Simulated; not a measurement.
# Ir(111) / 4.5 Å / 1 layer Zn(0001) / 4.5 Å / Ir(111): current against voltage

How does Ir(111) / 4.5 Å / 1 layer Zn(0001) / 4.5 Å / Ir(111) conduct as the bias rises, and where does the voltage fall?

Program: an electronic-structure code. Level of theory: plane-wave DFT, PBE, PAW files; density and current solved under bias between two reservoirs (Landauer), atoms on ideal sites; PAW set soft_1. Results are calculated unless marked as measured.

### Step 1. The starting structure

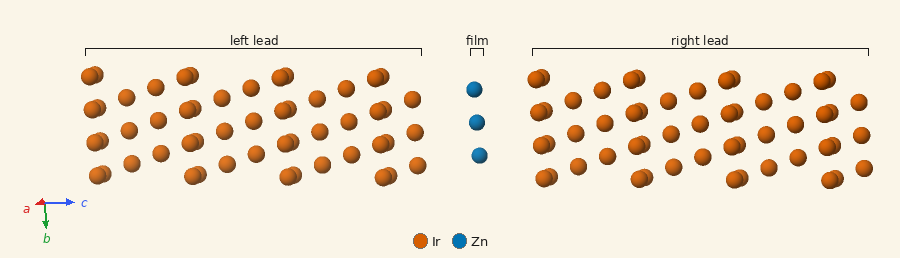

Start, viewed from the side, with the c axis across the page; iridium orange, zinc blue. 1×3×1 cells are drawn. Some periodic images of atoms are drawn too.

The cell holds 23 atoms: 22 Ir and 1 Zn. Its edges and angles: a = 2.715 Å, b = 2.715 Å, c = 67.334 Å, α = 90.0°, β = 90.0°, γ = 120.0°. It derives from Ir and Zn. Regions: left lead, 11 atoms (11 Ir); right lead, 11 atoms (11 Ir); film, 1 atom (1 Zn). Vacuum lies along c.

### Step 2. With a voltage probe of 50 meV

The density is solved on a 8×8 mesh with one point along the slab's normal, since vacuum closes the cell; the transmission takes a finer 16×16 mesh, because tunnelling weighs small parts of the zone. The current is taken at 300 K, and the energy step of 0.036 eV resolves that Fermi function; the density is filled with the wider smearing of 0.1 eV, which the coarser mesh needs. The outer part of each lead acts as a reservoir. The middle film gets a voltage probe: a level width of 0.05 eV and a Fermi level of its own, at which no net current enters it.

Input file input.yaml:

```yaml
crystal:
  lattice:
    - [2.7148657757, 0.0, 0.0]
    - [-1.3574328878, 2.3511427296, 0.0]
    - [0.0, 0.0, 67.3335724705]
  atoms:
    - { symbol: Ir, position: [0.0, 0.0, 0.1039600268] }
    - { symbol: Ir, position: [0.3333333333, 0.6666666667, 0.1368808796] }
    - { symbol: Ir, position: [0.6666666667, 0.3333333333, 0.1698017323] }
    - { symbol: Ir, position: [0.0, 0.0, 0.202722585] }
    - { symbol: Ir, position: [0.3333333333, 0.6666666667, 0.2356434378] }
    - { symbol: Ir, position: [0.6666666667, 0.3333333333, 0.2685642905] }
    - { symbol: Ir, position: [0.0, 0.0, 0.3014851432] }
    - { symbol: Ir, position: [0.3333333333, 0.6666666667, 0.334405996] }
    - { symbol: Ir, position: [0.6666666667, 0.3333333333, 0.3673268487] }
    - { symbol: Ir, position: [0.0, 0.0, 0.4002477014] }
    - { symbol: Ir, position: [0.3333333333, 0.6666666667, 0.4331685542] }
    - { symbol: Zn, position: [0.6666666667, 0.3333333333, 0.5] }
    - { symbol: Ir, position: [0.0, 0.0, 0.5668314458] }
    - { symbol: Ir, position: [0.3333333333, 0.6666666667, 0.5997522986] }
    - { symbol: Ir, position: [0.6666666667, 0.3333333333, 0.6326731513] }
    - { symbol: Ir, position: [0.0, 0.0, 0.665594004] }
    - { symbol: Ir, position: [0.3333333333, 0.6666666667, 0.6985148568] }
    - { symbol: Ir, position: [0.6666666667, 0.3333333333, 0.7314357095] }
    - { symbol: Ir, position: [0.0, 0.0, 0.7643565622] }
    - { symbol: Ir, position: [0.3333333333, 0.6666666667, 0.797277415] }
    - { symbol: Ir, position: [0.6666666667, 0.3333333333, 0.8301982677] }
    - { symbol: Ir, position: [0.0, 0.0, 0.8631191204] }
    - { symbol: Ir, position: [0.3333333333, 0.6666666667, 0.8960399732] }
kpoints:
  mp_grid: { grid: [8, 8, 1] }
hamiltonian:
  xc: pbe
  pseudopotentials: { kind: paw, paw: { folder: soft_1 } }
scf:
  occupations: { method: fermi_dirac, width: 0.1 }
  max_iter: 80
output:
  current_voltage:
    leads: [[4, 5], [16, 17]]
    bias: [0.5]
    kmesh: [16, 16]
    de: 0.036
    electrode_ends: [10, 12]
    voltage_probe: { sites: [11, 11], broadening: 0.05 }
  write_potential: true
  write_density: true
  volumetric_format: npy
```

Launch:

```
$ dft run input.yaml --threads 4 --pin off --max-ram 15360MiB --backend cpu --events-out ev --progress --plain --runs-dir out
```

Numbers of over 12 decimals in the logs are rounded to 6 here.

What it wrote:

```text
Engine: dft, aarch64-unknown-linux-gnu
Pseudopotentials: kind: paw
Pseudopotential: Ir, paw, valence charge 17, recommended cutoff 420 eV (normal), soft_1/Ir.paw
Pseudopotential: Zn, paw, valence charge 12, recommended cutoff 420 eV (normal), soft_1/Zn.paw
Functional definition: PBE
  parameter kappa = 0.804
  parameter beta = 0.066725
  exchange = pbe_x(kappa = kappa, mu = beta*pi^2/3)
  correlation = pbe_c(beta = beta)
Crystal: 23 atoms, lattice volume = 429.793 Å³
Basis set: ecut = 420 eV, 8475 PW (Γ)
Bands: 232, of which v1, the nominal top of the filled ones, is band 193 counted from 1 (192 counted from 0)
Symmetry: 12 space group operations
Space group: P-3m1 (ITA 164), of the structure as read, at distance tolerance 7.5e-5 Å
k-points: 10 of 64
Non-local potential: Ir, projectors of the file, l = 0: 3, l = 1: 2, l = 2: 2, l = 3: 1
Non-local potential: Zn, projectors of the file, l = 0: 2, l = 1: 2, l = 2: 3, l = 3: 1
PAW form: soft (Blöchl's): semilocal exchange-correlation on the pseudo side does not see the compensation charge
PAW one-centre angular grid: Ir, 590 points (default); XC on 64 Gauss nodes
PAW one-centre angular grid: Zn, 590 points (default); XC on 64 Gauss nodes
Initial wavefunctions: pseudopotential atomic-orbital guess
Functional: x = pbe(κ = 0.804, μ = 0.219515), c = pbe(β = 0.066725)
SCF iter   1: F=—  HF=-265928.099775 eV  |F-HF|=—  |Δ(HF+E_count)|=         —  Δρ=4.27e-2  dr2=5.62e1  ethr=3.10e-3  ⟨swp⟩=6.9  Hψ=8985  notcnv=0  defer=35
preconditioner: auto → LDOS  [metal: Δε(μ)=0.004 eV  Ē_g=6.906 eV  σ=0.100 eV  W_gap=0.01  n_scr=86 (ndim 8)  ℏωp=26.0 eV  f_vac=0.206  D(μ)=29.59/eV (n_scr^D=368)  β→1.0]
SCF iter   2: F=—  HF=-265951.638053 eV  |F-HF|=—  |Δ(HF+E_count)|=    2.35e1  Δρ=7.45e-2  dr2=2.26e3  ethr=3.10e-3  ⟨swp⟩=7.5  Hψ=8052  notcnv=0  defer=89  recentre
SCF iter   3: F=—  HF=-265926.086792 eV  |F-HF|=—  |Δ(HF+E_count)|=    2.56e1  Δρ=2.61e-2  dr2=2.31e1  ethr=3.10e-3  ⟨swp⟩=5.2  Hψ=5107  notcnv=0  defer=71
SCF iter   4: F=—  HF=-265925.235010 eV  |F-HF|=—  |Δ(HF+E_count)|=   8.52e-1  Δρ=6.96e-3  dr2=2.90e-1  ethr=3.10e-3  ⟨swp⟩=2.2  Hψ=2815  notcnv=0  defer=83
SCF iter   5: F=—  HF=-265925.223018 eV  |F-HF|=—  |Δ(HF+E_count)|=   1.20e-2  Δρ=2.71e-3  dr2=3.88e-2  ethr=7.51e-5  ⟨swp⟩=3.1  Hψ=4357  notcnv=0  defer=76
SCF iter   6: F=—  HF=-265925.219037 eV  |F-HF|=—  |Δ(HF+E_count)|=   3.98e-3  Δρ=8.76e-4  dr2=1.19e-2  ethr=1.00e-5  ⟨swp⟩=3.1  Hψ=3899  notcnv=0  defer=76
SCF iter   7: F=—  HF=-265925.218789 eV  |F-HF|=—  |Δ(HF+E_count)|=   2.48e-4  Δρ=3.59e-4  dr2=5.87e-3  ethr=3.08e-6  ⟨swp⟩=2.4  Hψ=3323  notcnv=0  defer=76
SCF iter   8: F=—  HF=-265925.218626 eV  |F-HF|=—  |Δ(HF+E_count)|=   1.62e-4  Δρ=1.58e-4  dr2=1.45e-3  ethr=1.52e-6  ⟨swp⟩=2.6  Hψ=3034  notcnv=0  defer=76
SCF iter   9: F=—  HF=-265925.218564 eV  |F-HF|=—  |Δ(HF+E_count)|=   6.25e-5  Δρ=7.24e-5  dr2=4.07e-4  ethr=3.76e-7  ⟨swp⟩=2.0  Hψ=2880  notcnv=0  defer=76
SCF iter  10: F=—  HF=-265925.218533 eV  |F-HF|=—  |Δ(HF+E_count)|=   3.13e-5  Δρ=4.44e-5  dr2=9.65e-5  ethr=1.06e-7  ⟨swp⟩=1.9  Hψ=2625  notcnv=0  defer=76
SCF iter  11: F=—  HF=-265925.218985 eV  |F-HF|=—  |Δ(HF+E_count)|=   4.52e-4  Δρ=9.87e-6  dr2=9.13e-6  ethr=2.50e-8  ⟨swp⟩=2.1  Hψ=3139  notcnv=0  defer=76
SCF iter  12: F=—  HF=-265925.218984 eV  |F-HF|=—  |Δ(HF+E_count)|=   4.96e-7  Δρ=4.72e-6  dr2=2.18e-7  ethr=2.36e-9  ⟨swp⟩=2.2  Hψ=3212  notcnv=0  defer=76
SCF iter  13: F=-265925.218984 eV  HF=-265925.218984 eV  |F-HF|=2.24e-8  |Δ(HF+E_count)|=   1.34e-8  Δρ=1.93e-6  dr2=3.28e-8  ethr=2.59e-11  ⟨swp⟩=14.7  Hψ=8165  notcnv=0
SCF 1 converged in 13 iterations: F = -265925.218984 eV  dr2 = 3.28e-8
  greatest PAW one-centre occupation: 1.000 electrons in one spin orbital (limit 2), on the Ir atom at site 20 (counted from 0), in its partial waves of l = 0
bias +0 V, iteration  1: dr2 3.22e-2 eV, mean Fermi level 17.7999 eV
bias +0 V, iteration  2: dr2 2.26e-3 eV, mean Fermi level 17.8028 eV
bias +0 V, iteration  3: dr2 5.57e-4 eV, mean Fermi level 17.8017 eV
bias +0 V, iteration  4: dr2 3.15e-5 eV, mean Fermi level 17.8019 eV
bias +0 V, iteration  5: dr2 3.23e-6 eV, mean Fermi level 17.8021 eV
bias +0 V, iteration  6: dr2 8.58e-7 eV, mean Fermi level 17.8021 eV
bias +0 V, iteration  7: dr2 1.34e-7 eV, mean Fermi level 17.8021 eV
bias +0 V, iteration  8: dr2 1.70e-8 eV, mean Fermi level 17.8021 eV
transmission: 132 of 1320 steps passed
transmission: 264 of 1320 steps passed
[...]
transmission: 1320 of 1320 steps passed
bias +0.5 V, iteration  1: dr2 1.37e3 eV, mean Fermi level 17.7907 eV
bias +0.5 V, iteration  2: dr2 4.43e2 eV, mean Fermi level 17.8024 eV
bias +0.5 V, iteration  3: dr2 1.55e0 eV, mean Fermi level 17.8004 eV
bias +0.5 V, iteration  4: dr2 1.55e-1 eV, mean Fermi level 17.8011 eV
bias +0.5 V, iteration  5: dr2 5.26e-5 eV, mean Fermi level 17.8010 eV
bias +0.5 V, iteration  6: dr2 3.94e-5 eV, mean Fermi level 17.8008 eV
bias +0.5 V, iteration  7: dr2 1.64e-5 eV, mean Fermi level 17.8006 eV
bias +0.5 V, iteration  8: dr2 5.34e-7 eV, mean Fermi level 17.8007 eV
bias +0.5 V, iteration  9: dr2 3.14e-7 eV, mean Fermi level 17.8007 eV
bias +0.5 V, iteration 10: dr2 1.03e-8 eV, mean Fermi level 17.8007 eV
transmission: 132 of 1320 steps passed
transmission: 264 of 1320 steps passed
[...]
transmission: 1320 of 1320 steps passed
bias +0.5 V, iteration  1: dr2 7.64e-4 eV, mean Fermi level 17.8010 eV
bias +0.5 V, iteration  2: dr2 8.78e-5 eV, mean Fermi level 17.8014 eV
bias +0.5 V, iteration  3: dr2 1.36e-6 eV, mean Fermi level 17.8016 eV
bias +0.5 V, iteration  4: dr2 1.02e-7 eV, mean Fermi level 17.8016 eV
bias +0.5 V, iteration  5: dr2 1.44e-8 eV, mean Fermi level 17.8016 eV
transmission: 132 of 1320 steps passed
transmission: 264 of 1320 steps passed
[...]
transmission: 1320 of 1320 steps passed
bias +0.5 V, iteration  1: dr2 1.17e-4 eV, mean Fermi level 17.8015 eV
bias +0.5 V, iteration  2: dr2 9.68e-6 eV, mean Fermi level 17.8013 eV
bias +0.5 V, iteration  3: dr2 2.01e-7 eV, mean Fermi level 17.8012 eV
bias +0.5 V, iteration  4: dr2 4.26e-8 eV, mean Fermi level 17.8012 eV
transmission: 132 of 1320 steps passed
transmission: 264 of 1320 steps passed
[...]
transmission: 1320 of 1320 steps passed
bias +0.5 V, iteration  1: dr2 3.07e-6 eV, mean Fermi level 17.8013 eV
bias +0.5 V, iteration  2: dr2 2.51e-7 eV, mean Fermi level 17.8013 eV
bias +0.5 V, iteration  3: dr2 8.20e-8 eV, mean Fermi level 17.8013 eV
transmission: 132 of 1320 steps passed
transmission: 264 of 1320 steps passed
[...]
transmission: 1320 of 1320 steps passed
WARN: The output density's exchange-correlation potential varies sharply where the density is thin. Do not read a vacuum level from v_tot or v_xc, or from such a field of the output density. On a cell that repeats whose density bears no net charge and no dipole along the vacuum's axis use v_es (v_loc + v_h of the components); under efield.dipole_correction with no amplitude use v_es + v_field, which holds any externa [...]
SCF converged after 13 iterations
Free energy (F): -265925.218984 eV
Harris-Foulkes:  -265925.218984 eV  (|F-HF|=2.24e-8)
Internal energy: -265924.259915 eV  (E = F + TS)
E sigma→0 (E₀):  -265924.739450 eV
Entropy (-TS):   -0.959069 eV (-41.699 meV/atom)
Fermi energy:    17.799362 eV
--- Per-component energies (eV) ---
  E_band       = -4639.168649
  E_kinetic    = 12022.798566
  E_local      = -566148.961814  (includes V_loc(G=0)·N_el)
  E_nonlocal   = 4996.797328
  E_hartree    = 278386.782861
  E_xc         = -5141.186425
  E_vxc        = -5694.601832  (∫ρ·V_xc dr)
  E_paw        = -205729.890600  (= ΣΔE_a)
  E_vpaw       = -6588.763510  (= ΣTr[D̂ρ^β])
  E_aug_tail   = 0.007342  (compensation charges beyond the density's cutoff)
  E_ewald      = 215689.392827
  E_smearing   = -0.959069  (= −TS)
  E_closure    = 0.000000  (closes the sum)
  Σ components = -265925.218984   (vs F -265925.218984, Δ=0.00e0)
--- Band table (eV; the first three rows and the last of 10) ---
  k-point 0: bands = [... 189 lower, 16.5675, 16.5675, 16.5675, 16.5759, 16.5759, 16.5759, 16.5759, 16.7485, ... 35 higher]
  k-point 1: bands = [... 189 lower, 16.1597, 16.2580, 16.2945, 16.4405, 16.4405, 16.4599, 16.4859, 16.7139, ... 35 higher]
  k-point 2: bands = [... 189 lower, 16.4260, 16.6400, 16.6494, 16.6494, 16.6570, 16.8474, 16.8474, 17.0289, ... 35 higher]
  k-point 9: bands = [... 189 lower, 18.1336, 18.1342, 18.2205, 18.2209, 18.3128, 18.3129, 18.4791, 18.4793, ... 35 higher]
--- Current–voltage curve ---
  leads      : [4, 5] from 7.00 to 29.17 and [16, 17] from 38.17 to 60.33 Å, reservoirs outside 21.11 and 46.23
  electrodes : end at 29.17 and 38.17 Å
  density    : 256 bands, filled at a thermal energy of 1.000e-1 eV; current at 300 K
  bias (V)   current (A)   every other point   every other energy   edges, levels   drop (V)   electrons moved   misfit (meV)   iterations
        +0      0.0000e0            0.0000e0             0.0000e0        0.0000e0     +0.000            0.00e0           34.6   8
      +0.5     2.3559e-6           2.0539e-6            2.3540e-6      2.7487e-10     +0.491           4.00e-3           35.2   22
  At 0 V the conductance is 4.9040e-6 S, 7.6828e13 S/m².
```

It took 9 min on 4 threads of Arm Neoverse V1, shared host; peak memory 3.5 GiB; 30 min of CPU time.

In the SCF lines HF is the Harris–Foulkes energy and dr2 the Hartree energy of the density residual, in eV; the loop may stop once dr2 is under the threshold and the program's other checks hold. Hψ counts applications of the Hamiltonian.

This step gave:

| Quantity | Value |
| --- | --- |
| free energy | -265925.2190 eV |
| energy at zero smearing | -265924.7394 eV |
| Fermi energy | 17.80 eV |
| conductance at 0 V | 7.68e13 S/m² |
| conductance at 0 V per cell | 0.06329 G₀ |
| current at 0.5 V | 2.36e-6 A |
| voltage drop at 0.5 V | 0.4914 V |
| cell area | 6.383 Å² |
| I/V at the lowest positive bias, per cell | 0.06081 G₀ |

Cell area 6.383 Å². Table of current through one cell, I by bias:

```csv
bias (V),"current through one cell, I (μA)"
0.000,0
0.500,2.36
```

Curves for up to five of the biases; the window between the two Fermi levels is ±V/2. The transmission per spin, zone mean by energy, zero at the mean Fermi level; read off at these points:

```csv
energy (eV),0 V,0.5 V
-0.540,-,0.0156
-0.468,-,0.0185
-0.396,-,0.0263
-0.360,-,0.0276
-0.288,0.0313,0.0304
-0.216,0.0415,0.0302
-0.144,0.0516,0.0323
-0.108,0.0575,0.0339
-0.036,0.0496,0.0396
0.000,0.0522,0.0437
0.036,0.0580,0.0502
0.108,0.0657,0.0628
0.144,0.0713,0.0695
0.216,0.0848,0.0801
0.288,0.0969,0.0932
0.360,-,0.101
0.396,-,0.103
0.468,-,0.107
0.540,-,0.107
```

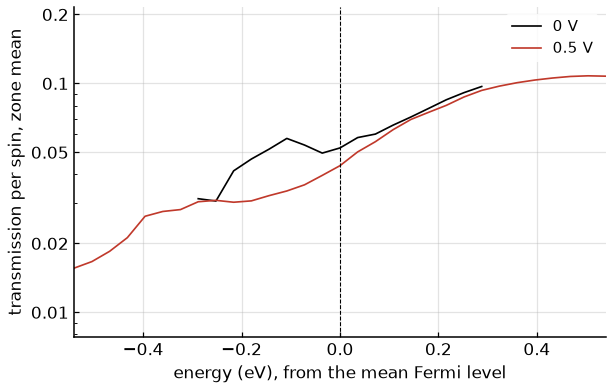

Transmission per spin, zone mean, plotted against energy.

The open channels of the leads at 0 V, zone mean by energy, zero at the Fermi level:

```csv
energy (eV),channels left,channels right
-0.288,1.41,1.41
-0.252,1.41,1.41
-0.216,1.51,1.51
-0.180,1.60,1.60
-0.144,1.65,1.65
-0.108,1.65,1.65
-0.072,1.60,1.60
-0.036,1.74,1.74
0.000,1.79,1.79
0.036,1.79,1.79
0.072,1.74,1.74
0.108,1.74,1.74
0.144,1.67,1.67
0.180,1.72,1.72
0.216,1.67,1.67
0.252,1.72,1.72
0.288,1.62,1.62
```

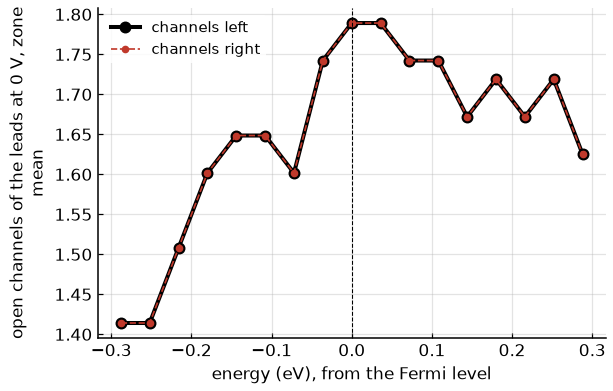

Open channels of the leads at 0 V, zone mean, plotted against energy.

Hartree potential energy less that at 0 V, planar mean, 0.5 V against z:

```csv
z (Å),"Hartree potential energy less that at 0 V, planar mean, 0.5 V (eV)"
0,-0.00606
5,0.226
10,0.249
15,0.246
20,0.246
25,0.247
30,0.233
35,-0.0207
40,-0.248
45,-0.249
50,-0.247
55,-0.249
60,-0.250
65,-0.117
```

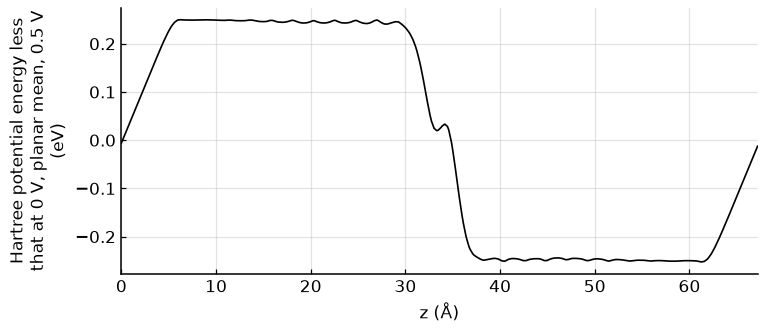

Hartree potential energy less that at 0 V, planar mean, 0.5 V, plotted against z.

The biased cycles converged, and the potential of a lead differs from one period to the next by at most 35 meV, within some hundredths of an eV as wanted.

By hand: at 0.5 V the transmission averages 0.0492 per spin between −V/2 and V/2, so I ≈ G0 T V = 7.748×10⁻⁵ S × 0.0492 × 0.5 V = 1.9e-6 A, against 2.4e-6 A from the program's sum. The listed transmission is the coherent part alone; the rest of the current passes by way of the voltage probe.

[end of part 1 of 2]

[Logs are printed without paths, hosts, clocks, repeated set-up lines and the standing remarks that a program may print on its own settings, such as how far it seeks lower states.]

[Hosts, paths, dates, database ids (printed as entryN), source tags and the programs' standing remarks are cut or masked in the printed files.]
